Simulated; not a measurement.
A series of calculations on CH$_{6}$BClO

### Relaxation

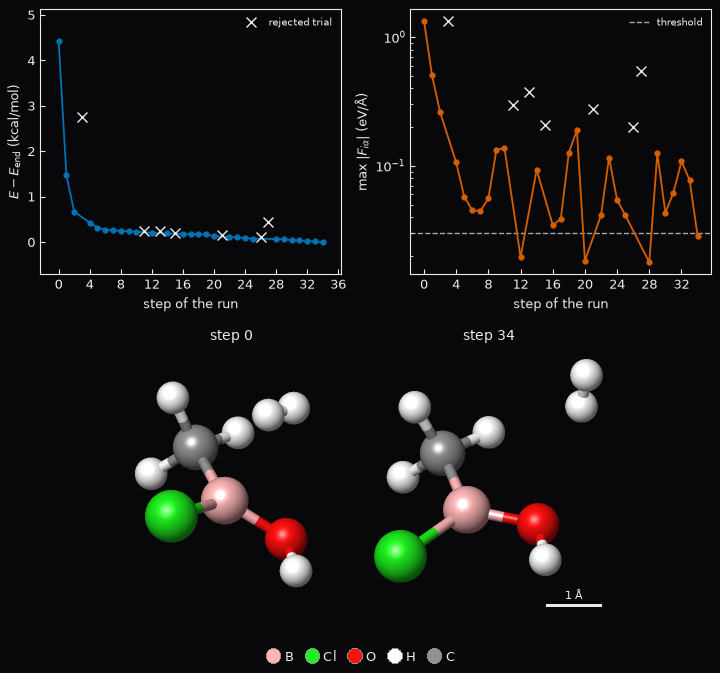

First and last geometry of a relaxation of CH$_{6}$BClO, with the history of the run. Style: ball-and-stick. Shown from a free direction.

The run was meant to prepare an end point of a later path (reaction) calculation, from a guessed geometry; whether the relaxed structure still is that end point isn't judged here.

These are results of RKS PBE0-D4/6-31G*, not measurements. Set-up: no spin polarisation; force threshold 0.03 eV/Å; at most 50 steps.

### Did the run converge, and what did it change?

It converged. After 27 accepted moves (34 points after the start) the energy has fallen by 4.43 kcal/mol. Largest force component: 1.3 eV/Å at the start, 0.029 eV/Å at the end. The line search rejected the trial steps at points 3, 11, 13, 15, 21, 26, 27 of the run, counted from 0. The forces were under the threshold at step 12 (counted from 0), but the run went on from there. The atom that moves furthest after the best rigid fit is an H atom (1.37 Å). Largest moves by element: H 1.37 Å, Cl 1.11 Å, O 0.39 Å, B 0.34 Å, C 0.24 Å. Near-neighbour distances that change, for instance: B–Cl 1.838 → 1.792 Å, H–H 0.709 → 0.745 Å, B–O 1.345 → 1.351 Å, C–H 1.093 → 1.097 Å. Among other motions, groups turn about B–C by about 20°.

```tsv
step	E − E(0), kcal/mol	largest force component, eV/Å	note
0	0.00	1.3370	
1	-2.96	0.5034	
2	-3.76	0.2609	
3	-1.68	1.3299	rejected
4	-4.00	0.1063	
5	-4.11	0.0576	
6	-4.15	0.0450	
7	-4.17	0.0446	
8	-4.18	0.0558	
9	-4.19	0.1325	
10	-4.20	0.1380	
11	-4.17	0.2973	rejected
13	-4.19	0.3715	rejected
14	-4.24	0.0929	
15	-4.24	0.2093	rejected
16	-4.25	0.0347	
18	-4.26	0.1261	
19	-4.26	0.1898	
20	-4.30	0.0184	
21	-4.27	0.2748	rejected
23	-4.32	0.1159	
24	-4.33	0.0543	
25	-4.35	0.0415	
26	-4.30	0.1996	rejected
28	-4.36	0.0178	
29	-4.37	0.1249	
30	-4.38	0.0432	
31	-4.39	0.0619	
33	-4.41	0.0778	
34	-4.43	0.0288
```

Limits of the set-up: the start holds two separate molecules, 2.4 Å apart at their closest, whose relative position is a soft coordinate.

### Relaxation

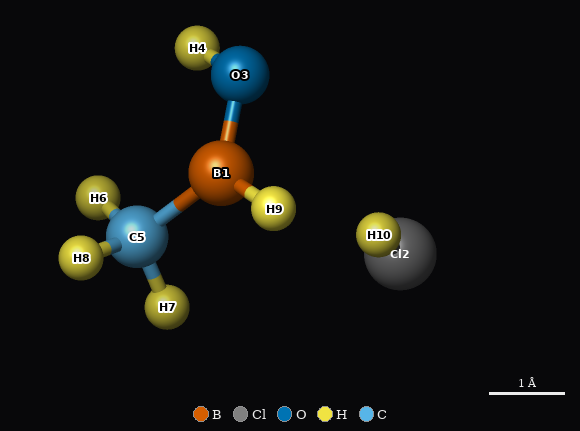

Starting structure of CH6BClO. A ball-and-stick model, seen at a tilt.

The run was meant to prepare an end point of a later path (reaction) calculation, from a guessed geometry; whether the relaxed structure still is that end point isn't judged here.

All numbers below come from an electronic-structure code, RKS PBE0-D4/6-31G*.

The input:
```yaml
crystal:
  periodic: [false, false, false]
  atoms:
    - { symbol: B, position_ang: [0.121904, 0.46948, -0.433116] }
    - { symbol: Cl, position_ang: [-0.302969, 0.291017, 2.599809] }
    - { symbol: O, position_ang: [1.251506, -0.273793, -0.462518] }
    - { symbol: H, position_ang: [1.079558, -1.17795, -0.755278] }
    - { symbol: C, position_ang: [-1.299353, -0.014847, -0.879977] }
    - { symbol: H, position_ang: [-1.356698, -1.08397, -1.117508] }
    - { symbol: H, position_ang: [-2.052956, 0.202319, -0.113252] }
    - { symbol: H, position_ang: [-1.601796, 0.547745, -1.774635] }
    - { symbol: H, position_ang: [0.307977, 1.598671, -0.071797] }
    - { symbol: H, position_ang: [0.216027, 1.159628, 1.733971] }
basis:
  gaussian: { orbitals: "6-31G*" }
hamiltonian:
  xc: pbe0
  dispersion: d4
relax:
  f_tol: 0.03
  max_steps: 50
```

Run as
```bash
dft run input.yaml --threads 1 --pin off --max-ram 2048MiB --backend cpu --events-out ev --progress --plain --runs-dir out
```

Q: Predict the outcome.

A: The energy falls by 6.15 kcal/mol in 33 accepted moves (37 points after the start). Largest force component: 0.76 eV/Å at the start, 0.016 eV/Å at the end. The line search rejected the trial steps at points 4, 7, 14, 31 of the run, counted from 0. The forces were under the threshold at step 12 (counted from 0), but the run went on from there. The largest move after the best rigid fit is that of Cl2, 2.20 Å. By element the largest moves are Cl 2.20 Å, O 1.36 Å, H 1.30 Å, B 0.76 Å, C 0.61 Å. Some distances before and after: Cl2–H10 1.332 → 1.304 Å, B1–O3 1.353 → 1.367 Å. Among the angles between lasting bonds that change: O3–B1–C5 125.6° → 122.8°. Cost: 3.5 min on 1 thread of Arm Neoverse N1, with other jobs on the host, peak memory 0.17 GiB.

Final geometry:

```xyz
10

B    -0.6035    0.5698   -0.2471
Cl    1.7942    0.7477    3.0985
O     0.3015   -0.1324    0.4988
H     0.4463   -1.0338    0.1788
C    -1.3310   -0.0386   -1.4931
H    -1.0510   -1.0703   -1.7395
H    -2.4176   -0.0093   -1.3378
H    -1.1460    0.5857   -2.3770
H    -0.7939    1.6899    0.1360
H     1.1641    0.4096    2.0082
```

After the run, drawn alike:

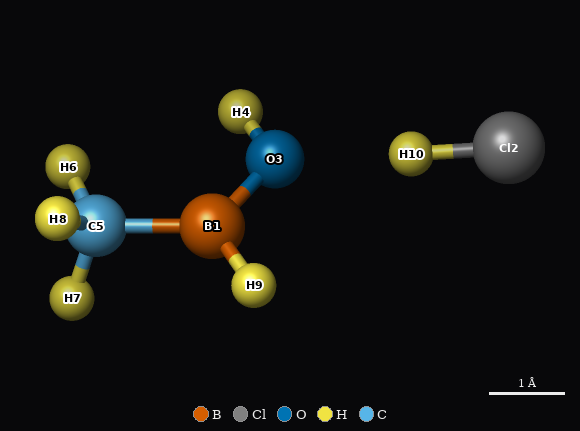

### Path

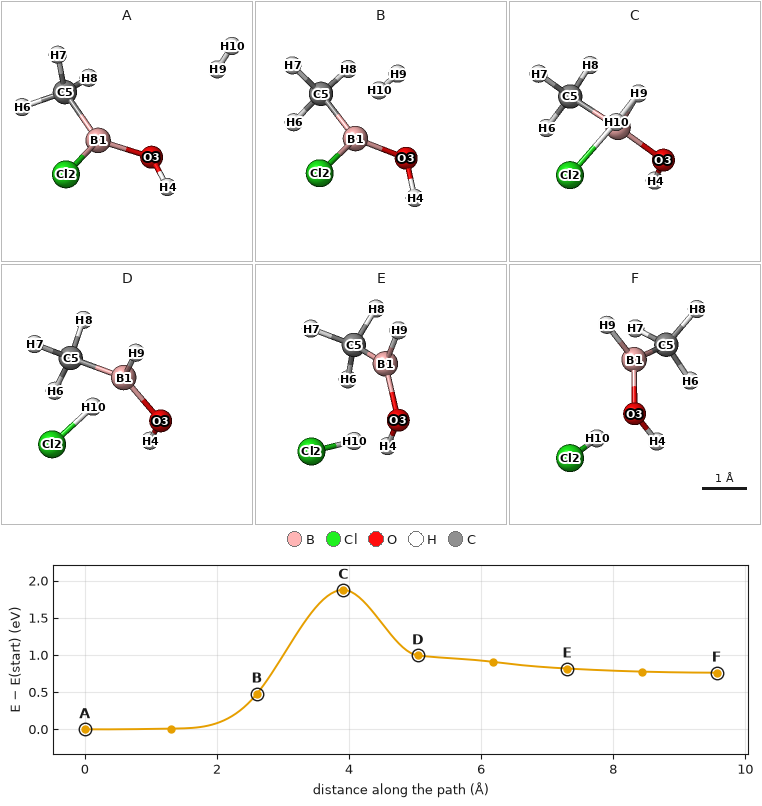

NEB run on CH₆BClO, made up at the start of CH4BClO and H₂. Images are numbered from 0 (start) to 8 (end). Frames A to F are images 0, 2, 3, 4, 6, 8. Style: ball-and-stick. Shown at a tilt.

These are results of an electronic-structure code, RKS PBE0-D4/6-31G*, not measurements. Run with 7 movable images; climbing image; force threshold 0.03 eV/Å; iteration limit 47; starting path through a guess of the saddle point.

**Describe the mechanism and the energy profile.**

Breaking: B1–Cl2 (1.79 → 2.24 at the top → 4.12 Å), H9–H10 (0.74 → 0.97 at the top → 3.00 Å). Forming: B1–H9 (3.25 → 1.33 at the top → 1.20 Å), Cl2–H10 (4.89 → 1.63 at the top → 1.30 Å). The highest point, image 3, lies 1.88 eV above the start and 1.12 eV above the end; the end is at +0.76 eV relative to the start. The band converged in 25 iterations. The largest component of the band force went from 13 to 0.018 eV/Å. The climbing image converged on the top of the path. Its vibrational analysis gives one imaginary mode (807i cm⁻¹), as a transition state must have.

Limits of the set-up: the start holds two separate molecules, 2.7 Å apart at their closest, whose relative position is a soft coordinate.
